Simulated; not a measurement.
# FH5OSi2: molecular dynamics

The plan is to follow the molecule's vibrations and see whether its bonds hold. The start is relaxed first. Runs: 100 steps of 0.5 fs under a Nosé-Hoover thermostat at 300 K; 100 steps of 0.25 fs at constant energy, with velocities drawn for 1500 K; 100 steps of 0.25 fs under a Langevin thermostat at 200 K. SMILES of the start: F[SiH2]O[SiH3].

Method: RKS revPBE-D4/def2-SVP.

## 1. The system as given

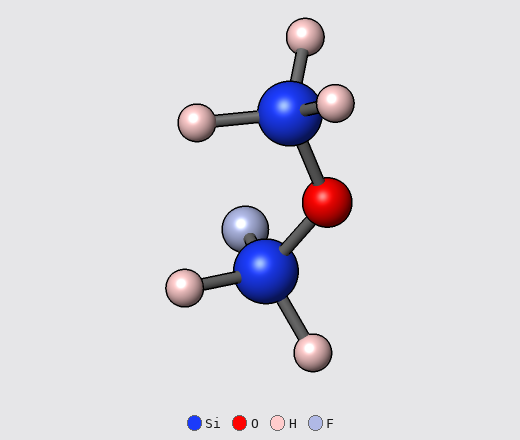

Start, viewed from a free direction; silicon blue, oxygen red, hydrogen pink, fluorine light blue.

Structure file:

```xyz
9

Si    0.0000    0.0000    0.0000
O     0.0000    0.0000    1.6800
Si   -1.3147   -0.4067    2.6436
H    -2.2390   -1.2403    1.8804
H    -0.8506   -1.1432    3.8157
H    -1.9987    0.8095    3.0733
H     1.3768    0.0000   -0.4862
F    -0.7489    1.2974   -0.5295
H    -0.6877   -1.1914   -0.4862
```

## 2. Preparing the start

File input.yaml:

```yaml
crystal:
  periodic: [false, false, false]
  atoms:
    - { symbol: Si, position_ang: [0.0, 0.0, 0.0] }
    - { symbol: O, position_ang: [0.0, 0.0, 1.68] }
    - { symbol: Si, position_ang: [-1.3147, -0.4067, 2.6436] }
    - { symbol: H, position_ang: [-2.239, -1.2403, 1.8804] }
    - { symbol: H, position_ang: [-0.8506, -1.1432, 3.8157] }
    - { symbol: H, position_ang: [-1.9987, 0.8095, 3.0733] }
    - { symbol: H, position_ang: [1.3768, 0.0, -0.4862] }
    - { symbol: F, position_ang: [-0.7489, 1.2974, -0.5295] }
    - { symbol: H, position_ang: [-0.6877, -1.1914, -0.4862] }
basis:
  gaussian: { orbitals: def2-SVP }
hamiltonian:
  xc: revpbe
  dispersion: d4
relax:
  f_tol: 0.02
  max_steps: 40
```

Run with:

```console
> dft run input.yaml --threads 1 --pin off --max-ram 2048MiB --backend cpu --events-out ev --progress --plain --runs-dir out
```

Standard output, cut to the lines that bear on the results:

```text
Warning: RAYON_NUM_THREADS=1 ignored (pool sized by the plan → 1); use --threads N
[...]
Functional definition: revPBE
[...]
973 factors; their error is unknown
[...]
mean field -20589.91167874 eV, -756.6652978502 hartree, gradient 2.5e-5 eV, S^2 0.000000; 0 other end points of the search recorded, 0 dependent functions left out
[...]
reference -20589.91172361 eV, -756.6652994994 hartree; 25, 25 occupied and 64, 64 virtual orbitals, 973 factors
relax step   1: F+E_penalty+E_count = -20590.42725707 eV  Δ(F+E_penalty+E_count) = +0.000e0 eV  max|allowed force component| = 1.451e0 eV/Å  Δτ_max = 0.0000 Å  (25 SCF iters, accepted)
[...]
relax step   6: F+E_penalty+E_count = -20590.61560911 eV  Δ(F+E_penalty+E_count) = -1.517e-3 eV  max|allowed force component| = 2.026e-2 eV/Å  Δτ_max = 0.0408 Å  (28 SCF iters, accepted)
[...]
relax step   7: F+E_penalty+E_count = -20590.61578204 eV  Δ(F+E_penalty+E_count) = -1.729e-4 eV  max|allowed force component| = 4.752e-3 eV/Å  Δτ_max = 0.0171 Å  (28 SCF iters, accepted)
973 factors; their error is unknown
[...]
mean field -20590.11733510 eV, -756.6728555820 hartree, gradient 1.7e-5 eV, S^2 0.000000; 1 other end points of the search recorded, 0 dependent functions left out
[...]
reference -20590.11738124 eV, -756.6728572776 hartree; 25, 25 occupied and 64, 64 virtual orbitals, 973 factors
Total energy: -20590.61582818 eV, -756.6911748650 hartree
Atom 0 at     0.039060    -0.025555    -0.091502 Å, force     0.004139     0.002575     0.001812 eV/Å
Atom 1 at    -0.188391    -0.166349     1.548084 Å, force    -0.000707    -0.004752    -0.002235 eV/Å
Atom 2 at    -1.375579    -0.424805     2.716977 Å, force    -0.000678     0.000038     0.000002 eV/Å
Atom 3 at    -2.472236    -1.294374     2.160452 Å, force     0.001274     0.000672     0.000670 eV/Å
Atom 4 at    -0.728450    -1.110825     3.884007 Å, force    -0.000057     0.000126     0.001493 eV/Å
Atom 5 at    -1.954175     0.890121     3.156545 Å, force    -0.000364     0.001221    -0.000414 eV/Å
Atom 6 at     1.505376     0.124171    -0.342056 Å, force    -0.000449    -0.000981     0.000404 eV/Å
Atom 7 at    -0.716038     1.325814    -0.632797 Å, force    -0.002916    -0.000403    -0.000743 eV/Å
Atom 8 at    -0.572367    -1.192897    -0.808610 Å, force    -0.000242     0.001506    -0.000989 eV/Å
Dipole moment:    -0.000034    -0.222075     0.096757 e Å
```

It took 21 s on 1 thread of Arm Neoverse V1, shared host; peak memory 0.12 GiB.

Step by step:

```
step  energy from step 1 (eV)  largest force component (eV/Å)
   1                   0.0000                          1.4514
   2                  -0.1273                          0.8316
   3                  -0.1638                          0.2146
   4                  -0.1837                          0.0484
   5                  -0.1868                          0.1561
   6                  -0.1884                          0.0203
   7                  -0.1885                          0.0048
```

Step 1 is the start.

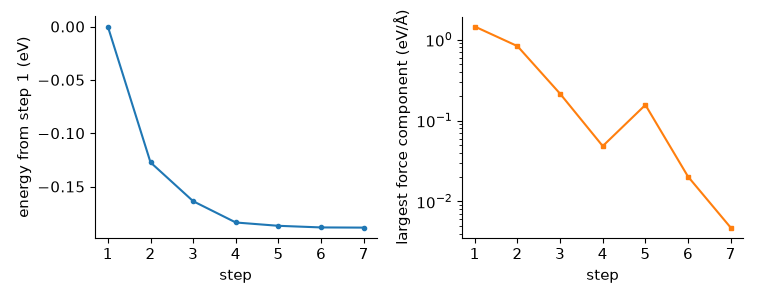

Energy and largest force along the relaxation.

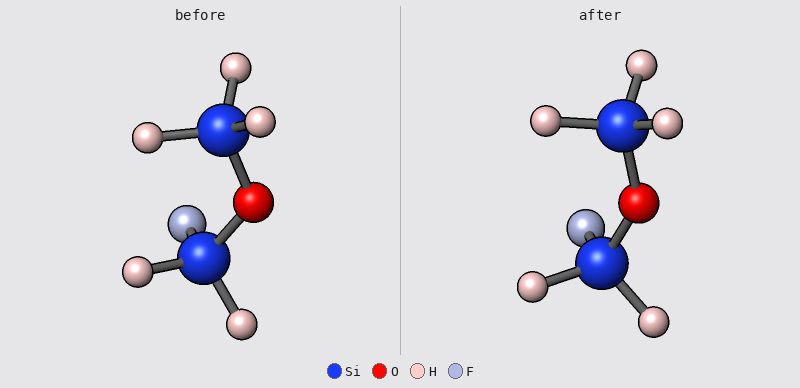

The structure before (left) and after (right), drawn at the same scale.

After: Bond lengths: Si1–O2 1.661 Å, O2–Si3 1.686 Å, Si3–H4 1.506 Å, Si3–H5 1.500 Å, Si3–H6 1.502 Å, Si1–H7 1.495 Å, Si1–F8 1.640 Å, Si1–H9 1.500 Å. Angles: Si1–O2–Si3 142.5°, O2–Si1–H7 107.9°, O2–Si1–F8 109.4°, O2–Si1–H9 110.5°, H7–Si1–F8 108.3°, H7–Si1–H9 113.4°, F8–Si1–H9 107.2°, O2–Si3–H4 110.2°, O2–Si3–H5 107.8°, O2–Si3–H6 109.9°, H4–Si3–H5 109.7°, H4–Si3–H6 109.5°, H5–Si3–H6 109.8°.

## 3. Run 1

100 steps of 0.5 fs under a Nosé-Hoover thermostat at 300 K, from the relaxed start.

File input.yaml:

```yaml
crystal:
  periodic: [false, false, false]
  atoms:
    - { symbol: Si, position_ang: [0.03906, -0.025555, -0.091502] }
    - { symbol: O, position_ang: [-0.188391, -0.166349, 1.548084] }
    - { symbol: Si, position_ang: [-1.375579, -0.424805, 2.716977] }
    - { symbol: H, position_ang: [-2.472236, -1.294374, 2.160452] }
    - { symbol: H, position_ang: [-0.72845, -1.110825, 3.884007] }
    - { symbol: H, position_ang: [-1.954175, 0.890121, 3.156545] }
    - { symbol: H, position_ang: [1.505376, 0.124171, -0.342056] }
    - { symbol: F, position_ang: [-0.716038, 1.325814, -0.632797] }
    - { symbol: H, position_ang: [-0.572367, -1.192897, -0.80861] }
basis:
  gaussian: { orbitals: def2-SVP }
hamiltonian:
  xc: revpbe
  dispersion: d4
md:
  timestep: 0.5
  n_steps: 100
  ensemble: nvt_nose_hoover
  temperature: 300.0
  initial_velocities: maxwell_boltzmann
  seed: 658679
  nose_hoover: { tau: 100.0, chain_length: 3 }
```

Run with:

```console
> dft run input.yaml --threads 1 --pin off --max-ram 2048MiB --backend cpu --events-out ev --progress --plain --runs-dir out
```

Standard output, cut to the lines that bear on the results:

```text
Warning: RAYON_NUM_THREADS=1 ignored (pool sized by the plan → 1); use --threads N
[...]
Functional definition: revPBE
[...]
973 factors; their error is unknown
[...]
mean field -20590.11731729 eV, -756.6728549276 hartree, gradient 3.9e-5 eV, S^2 0.000000; 0 other end points of the search recorded, 0 dependent functions left out
[...]
reference -20590.11736345 eV, -756.6728566238 hartree; 25, 25 occupied and 64, 64 virtual orbitals, 973 factors
md step     0: t =     0.00 fs  T =   300.0 K  F+E_penalty+E_count = -20590.61576421 eV  E_kin = 0.271446 eV  conserved = -20590.34431821 eV  (25 SCF iters)
[...]
md step    12: t =     6.00 fs  T =   155.2 K  F+E_penalty+E_count = -20590.48446872 eV  E_kin = 0.140458 eV  conserved = -20590.34408664 eV  (29 SCF iters, 3 dispersion substeps)
[...]
md step    24: t =    12.00 fs  T =    48.9 K  F+E_penalty+E_count = -20590.38778101 eV  E_kin = 0.044210 eV  conserved = -20590.34389015 eV  (21 SCF iters, 3 dispersion substeps)
[...]
md step    36: t =    18.00 fs  T =   184.5 K  F+E_penalty+E_count = -20590.50960964 eV  E_kin = 0.166912 eV  conserved = -20590.34404376 eV  (29 SCF iters, 3 dispersion substeps)
[...]
md step    48: t =    24.00 fs  T =   231.6 K  F+E_penalty+E_count = -20590.54980023 eV  E_kin = 0.209545 eV  conserved = -20590.34418537 eV  (29 SCF iters, 3 dispersion substeps)
md step    49: t =    24.50 fs  T =   219.5 K  F+E_penalty+E_count = -20590.53863745 eV  E_kin = 0.198649 eV  conserved = -20590.34414145 eV  (29 SCF iters, 3 dispersion substeps)
```

## 4. The output, continued: dynamics from the start

Output, continued, cut to the lines that bear on the results:

```text
md step    50: t =    25.00 fs  T =   206.3 K  F+E_penalty+E_count = -20590.52643693 eV  E_kin = 0.186704 eV  conserved = -20590.34409818 eV  (29 SCF iters, 3 dispersion substeps)
[...]
md step    62: t =    31.00 fs  T =   100.7 K  F+E_penalty+E_count = -20590.42888624 eV  E_kin = 0.091125 eV  conserved = -20590.34405783 eV  (30 SCF iters, 3 dispersion substeps)
[...]
md step    74: t =    37.00 fs  T =   160.9 K  F+E_penalty+E_count = -20590.48148782 eV  E_kin = 0.145591 eV  conserved = -20590.34417826 eV  (29 SCF iters, 3 dispersion substeps)
[...]
md step    86: t =    43.00 fs  T =   188.1 K  F+E_penalty+E_count = -20590.50200948 eV  E_kin = 0.170237 eV  conserved = -20590.34404429 eV  (29 SCF iters, 3 dispersion substeps)
[...]
Total energy: -20590.46119908 eV, -756.6854923504 hartree
Atom 0 at    -0.011183    -0.081422    -0.069615 Å, force    -0.698403     1.584428    -0.404478 eV/Å
Atom 1 at    -0.143856    -0.052693     1.587776 Å, force    -0.210195    -0.225387    -0.125235 eV/Å
Atom 2 at    -1.368602    -0.453120     2.683307 Å, force     0.526225    -0.679523    -0.055092 eV/Å
Atom 3 at    -2.212248    -1.599134     2.188985 Å, force    -0.102677     0.136321    -0.187549 eV/Å
Atom 4 at    -0.685167    -0.983292     3.895395 Å, force     0.059427     0.107998     0.290172 eV/Å
Atom 5 at    -2.157295     0.749180     2.944590 Å, force    -0.483086     0.517881     0.212518 eV/Å
Atom 6 at     1.442519    -0.177215    -0.346186 Å, force     0.174336     0.189205    -0.230823 eV/Å
Atom 7 at    -0.680962     1.388768    -0.645964 Å, force     0.835957    -1.721726     0.486153 eV/Å
Atom 8 at    -0.772137    -1.218314    -0.685983 Å, force    -0.101584     0.090803     0.014335 eV/Å
Dipole moment:    -0.035726    -0.290427     0.099341 e Å
```

Wall time 4.3 min (1 thread of Arm Neoverse V1, shared host); peak memory 0.12 GiB.

## 5. The trajectory

One step in 8; energies are changes from step 0:

| time (fs) | T (K) | potential energy change (meV/atom) | conserved energy change (meV/atom) |
| --- | --- | --- | --- |
| 0.0 | 300 | 0.0 | 0.00 |
| 4.0 | 209 | 9.2 | 0.03 |
| 8.0 | 99 | 20.2 | 0.03 |
| 12.0 | 49 | 25.3 | 0.05 |
| 16.0 | 143 | 15.9 | 0.02 |
| 20.0 | 228 | 7.5 | 0.02 |
| 24.0 | 232 | 7.3 | 0.01 |
| 28.0 | 137 | 17.0 | 0.03 |
| 32.0 | 92 | 21.7 | 0.04 |
| 36.0 | 136 | 17.3 | 0.03 |
| 40.0 | 189 | 12.3 | 0.02 |
| 44.0 | 191 | 12.4 | 0.02 |
| 48.0 | 162 | 15.7 | 0.03 |
| 50.0 | 149 | 17.2 | 0.04 |

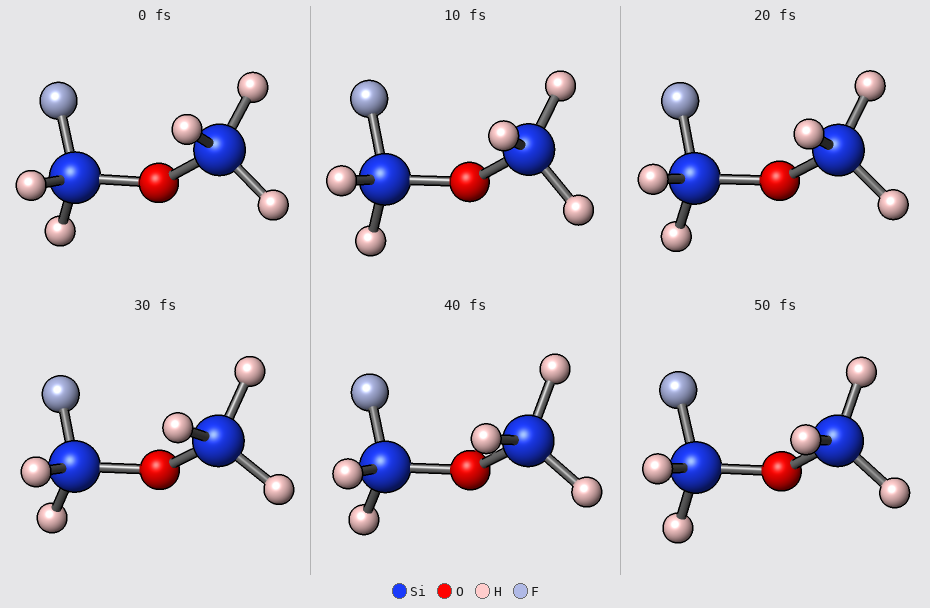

Six frames of the run, seen from a chosen angle. Sticks join atoms within a bonding distance in each frame.

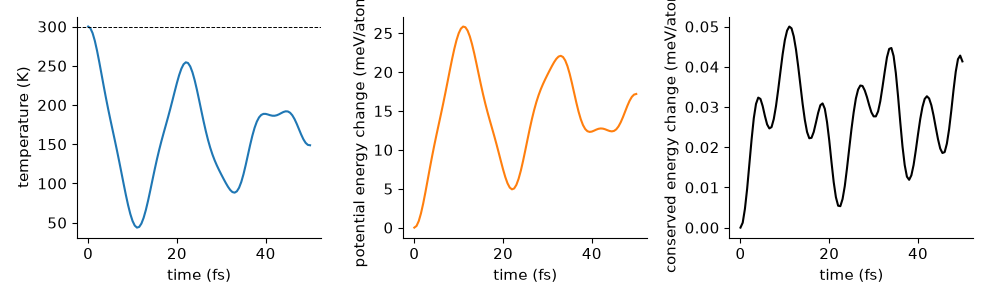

Traces against time; each panel has its own scale. The dashed line is the set temperature.

## 6. Frames from the trajectory

Extended XYZ, with forces in eV/Å:

```xyz
9
time_fs=6.0 T=155 dE=0.1313
Si    0.052   -0.049   -0.090   -1.025    0.984   -0.209
O    -0.178   -0.135    1.554   -0.274   -0.212   -0.165
Si   -1.386   -0.428    2.709    0.708   -0.403   -0.112
H    -2.453   -1.402    2.272   -0.036    0.231   -0.210
H    -0.646   -1.130    3.804   -0.077    0.103    0.279
H    -1.912    0.898    3.105   -0.317    0.208    0.202
H     1.528   -0.047   -0.297    0.042    0.253   -0.168
F    -0.734    1.354   -0.631    0.938   -1.162    0.362
H    -0.632   -1.176   -0.810    0.041   -0.002    0.021
9
time_fs=12.5 T=56 dE=0.2213
Si    0.053   -0.062   -0.090   -1.006    1.248   -0.285
O    -0.173   -0.106    1.557   -0.371   -0.364   -0.185
Si   -1.388   -0.435    2.701    0.711    0.406    0.491
H    -2.445   -1.437    2.313   -0.025    0.202   -0.311
H    -0.598   -1.106    3.805   -0.285    0.223    0.074
H    -1.960    0.932    3.106    0.018   -0.615   -0.054
H     1.546   -0.137   -0.307   -0.286    0.343   -0.137
F    -0.736    1.361   -0.622    1.180   -1.395    0.373
H    -0.681   -1.161   -0.803    0.065   -0.048    0.034
9
time_fs=19.0 T=206 dE=0.0870
Si    0.039   -0.058   -0.095   -1.059    0.628    0.014
O    -0.177   -0.087    1.555   -0.183   -0.372   -0.056
Si   -1.380   -0.438    2.698    0.519   -0.198   -0.074
H    -2.443   -1.398    2.236    0.113   -0.045   -0.199
H    -0.641   -1.014    3.856   -0.005   -0.157    0.210
H    -2.034    0.809    3.109   -0.309    0.566    0.151
H     1.491   -0.096   -0.374    0.246    0.213   -0.098
F    -0.713    1.340   -0.605    0.623   -0.559    0.011
H    -0.705   -1.165   -0.782    0.056   -0.075    0.042
9
time_fs=25.0 T=206 dE=0.0893
Si    0.014   -0.046   -0.099    0.559   -0.777    0.278
O    -0.184   -0.076    1.552    0.135   -0.237    0.168
Si   -1.367   -0.441    2.696   -0.552    0.545    0.422
H    -2.402   -1.370    2.097    0.244   -0.122    0.096
H    -0.702   -0.965    3.950   -0.059   -0.120   -0.307
H    -2.166    0.799    3.136    0.406   -0.303   -0.260
H     1.482    0.016   -0.463   -0.265   -0.058    0.184
F    -0.681    1.311   -0.590   -0.521    1.094   -0.617
H    -0.707   -1.192   -0.749    0.052   -0.022    0.036
9
time_fs=31.0 T=101 dE=0.1869
Si   -0.005   -0.043   -0.099    0.955   -1.577    0.777
O    -0.189   -0.071    1.553    0.470   -0.018    0.233
Si   -1.359   -0.439    2.697   -0.554   -0.008   -0.221
H    -2.289   -1.387    1.986   -0.031   -0.231    0.267
H    -0.770   -0.963    3.967    0.187   -0.201   -0.081
H    -2.196    0.739    3.096    0.088    0.225   -0.070
H     1.420    0.110   -0.499    0.242   -0.291    0.153
F    -0.658    1.301   -0.585   -1.334    2.097   -1.011
H    -0.694   -1.229   -0.705   -0.023    0.005   -0.048
9
time_fs=37.5 T=171 dE=0.1254
Si   -0.014   -0.060   -0.090    0.695   -0.166    0.247
O    -0.183   -0.066    1.559    0.514    0.096    0.261
Si   -1.358   -0.438    2.696   -0.372   -0.542   -0.390
H    -2.176   -1.482    1.968   -0.221    0.012    0.327
H    -0.781   -1.027    3.949    0.142    0.082   -0.037
H    -2.197    0.754    3.026   -0.018    0.129    0.054
H     1.423    0.103   -0.479    0.061   -0.330    0.135
F    -0.658    1.329   -0.599   -0.723    0.633   -0.516
H    -0.687   -1.264   -0.675   -0.078    0.086   -0.081
9
time_fs=44.0 T=191 dE=0.1118
Si   -0.013   -0.079   -0.077    0.073    1.309   -0.412
O    -0.165   -0.059    1.572    0.165   -0.032    0.178
Si   -1.363   -0.443    2.690   -0.218   -0.258    0.012
H    -2.148   -1.576    2.069   -0.270    0.204    0.059
H    -0.738   -1.059    3.917    0.009    0.342   -0.004
H    -2.196    0.805    2.975    0.200   -0.455    0.026
H     1.454   -0.026   -0.409   -0.168   -0.076   -0.002
F    -0.672    1.370   -0.625    0.315   -1.182    0.176
H    -0.712   -1.266   -0.674   -0.105    0.149   -0.033
9
time_fs=50.0 T=149 dE=0.1546
Si   -0.011   -0.081   -0.070   -0.698    1.584   -0.405
O    -0.144   -0.053    1.588   -0.210   -0.225   -0.125
Si   -1.369   -0.453    2.683    0.526   -0.679   -0.055
H    -2.212   -1.599    2.189   -0.103    0.136   -0.188
H    -0.685   -0.983    3.895    0.059    0.108    0.290
H    -2.157    0.749    2.945   -0.483    0.518    0.212
H     1.442   -0.177   -0.346    0.174    0.189   -0.231
F    -0.681    1.389   -0.646    0.836   -1.722    0.486
H    -0.772   -1.218   -0.686   -0.102    0.091    0.014
```

Reading of run 1. Against a set 300 K the second half averages 154 K with a spread of 36 K; 16 meV/atom has gone into potential energy, and a thermostat that acts over some 100 fs has not made it up in 50 fs. The conserved energy strays from its start by at most 0.05 meV/atom, 0.3 % of the mean kinetic energy, which is good for a step of 0.5 fs. The bonds all hold.

## 7. Run 2

100 steps of 0.25 fs at constant energy, with velocities drawn for 1500 K, starting from the last frame of an earlier run, with new velocities.

File input.yaml:

```yaml
crystal:
  periodic: [false, false, false]
  atoms:
    - { symbol: Si, position_ang: [-0.011183, -0.081422, -0.069615] }
    - { symbol: O, position_ang: [-0.143856, -0.052693, 1.587776] }
    - { symbol: Si, position_ang: [-1.368602, -0.45312, 2.683307] }
    - { symbol: H, position_ang: [-2.212248, -1.599134, 2.188985] }
    - { symbol: H, position_ang: [-0.685167, -0.983292, 3.895395] }
    - { symbol: H, position_ang: [-2.157295, 0.74918, 2.94459] }
    - { symbol: H, position_ang: [1.442519, -0.177215, -0.346186] }
    - { symbol: F, position_ang: [-0.680962, 1.388768, -0.645964] }
    - { symbol: H, position_ang: [-0.772137, -1.218314, -0.685983] }
basis:
  gaussian: { orbitals: def2-SVP }
hamiltonian:
  xc: revpbe
  dispersion: d4
md:
  timestep: 0.25
  n_steps: 100
  ensemble: nve
  temperature: 1500.0
  initial_velocities: maxwell_boltzmann
  seed: 295305
```

Run with:

```console
> dft run input.yaml --threads 1 --pin off --max-ram 2048MiB --backend cpu --events-out ev --progress --plain --runs-dir out
```

Standard output, cut to the lines that bear on the results:

```text
Warning: RAYON_NUM_THREADS=1 ignored (pool sized by the plan → 1); use --threads N
[...]
Functional definition: revPBE
[...]
973 factors; their error is unknown
[...]
mean field -20589.96144023 eV, -756.6671265513 hartree, gradient 5.5e-5 eV, S^2 0.000000; 0 other end points of the search recorded, 0 dependent functions left out
[...]
reference -20589.96148532 eV, -756.6671282083 hartree; 25, 25 occupied and 64, 64 virtual orbitals, 973 factors
md step     0: t =     0.00 fs  T =  1500.0 K  F+E_penalty+E_count = -20590.46113964 eV  E_kin = 1.357230 eV  conserved = -20589.10390965 eV  (26 SCF iters)
[...]
md step    12: t =     3.00 fs  T =   888.7 K  F+E_penalty+E_count = -20589.90706452 eV  E_kin = 0.804070 eV  conserved = -20589.10299493 eV  (30 SCF iters, 3 dispersion substeps)
[...]
md step    24: t =     6.00 fs  T =   604.0 K  F+E_penalty+E_count = -20589.64966503 eV  E_kin = 0.546508 eV  conserved = -20589.10315702 eV  (29 SCF iters, 3 dispersion substeps)
[...]
md step    36: t =     9.00 fs  T =   657.8 K  F+E_penalty+E_count = -20589.69847314 eV  E_kin = 0.595235 eV  conserved = -20589.10323841 eV  (27 SCF iters, 3 dispersion substeps)
[...]
md step    48: t =    12.00 fs  T =   705.2 K  F+E_penalty+E_count = -20589.74128168 eV  E_kin = 0.638089 eV  conserved = -20589.10319266 eV  (29 SCF iters, 3 dispersion substeps)
md step    49: t =    12.25 fs  T =   704.5 K  F+E_penalty+E_count = -20589.74051666 eV  E_kin = 0.637423 eV  conserved = -20589.10309341 eV  (29 SCF iters, 3 dispersion substeps)
```

## 8. More of the same log: dynamics from the last frame of an earlier run

Output, continued, cut to the lines that bear on the results:

```text
md step    50: t =    12.50 fs  T =   708.1 K  F+E_penalty+E_count = -20589.74366772 eV  E_kin = 0.640672 eV  conserved = -20589.10299617 eV  (28 SCF iters, 3 dispersion substeps)
[...]
md step    62: t =    15.50 fs  T =  1225.4 K  F+E_penalty+E_count = -20590.21262788 eV  E_kin = 1.108803 eV  conserved = -20589.10382527 eV  (28 SCF iters, 3 dispersion substeps)
[...]
md step    74: t =    18.50 fs  T =  1132.7 K  F+E_penalty+E_count = -20590.12811517 eV  E_kin = 1.024846 eV  conserved = -20589.10326927 eV  (26 SCF iters, 3 dispersion substeps)
[...]
md step    86: t =    21.50 fs  T =   868.5 K  F+E_penalty+E_count = -20589.88907013 eV  E_kin = 0.785876 eV  conserved = -20589.10319373 eV  (28 SCF iters, 3 dispersion substeps)
[...]
Total energy: -20589.90157822 eV, -756.6649266632 hartree
Atom 0 at     0.038656    -0.001567    -0.170225 Å, force     1.118186    -3.508781     1.693391 eV/Å
Atom 1 at    -0.382300    -0.168962     1.530139 Å, force     1.915169     0.372489    -3.361972 eV/Å
Atom 2 at    -1.345966    -0.458904     2.797178 Å, force    -2.155872     0.953216     2.355918 eV/Å
Atom 3 at    -2.197852    -1.675184     2.591397 Å, force     0.175952    -0.252468    -0.027257 eV/Å
Atom 4 at    -0.651398    -0.440670     4.162728 Å, force     0.264391    -0.397797    -0.595718 eV/Å
Atom 5 at    -2.399051     0.689332     3.138577 Å, force     0.698449    -0.619547    -0.689421 eV/Å
Atom 6 at     1.602987     0.081365    -0.476718 Å, force    -1.268225    -0.149196     0.655599 eV/Å
Atom 7 at    -0.592695     1.336650    -0.635586 Å, force    -1.275053     2.962545    -0.945166 eV/Å
Atom 8 at    -0.637367    -1.119670    -1.069475 Å, force     0.527004     0.639539     0.914626 eV/Å
Dipole moment:     0.182437    -0.204252    -0.152870 e Å
```

It took 4.4 min on 1 thread of Arm Neoverse V1, shared host; peak memory 0.12 GiB.

(Continued in part 2 of 2.)
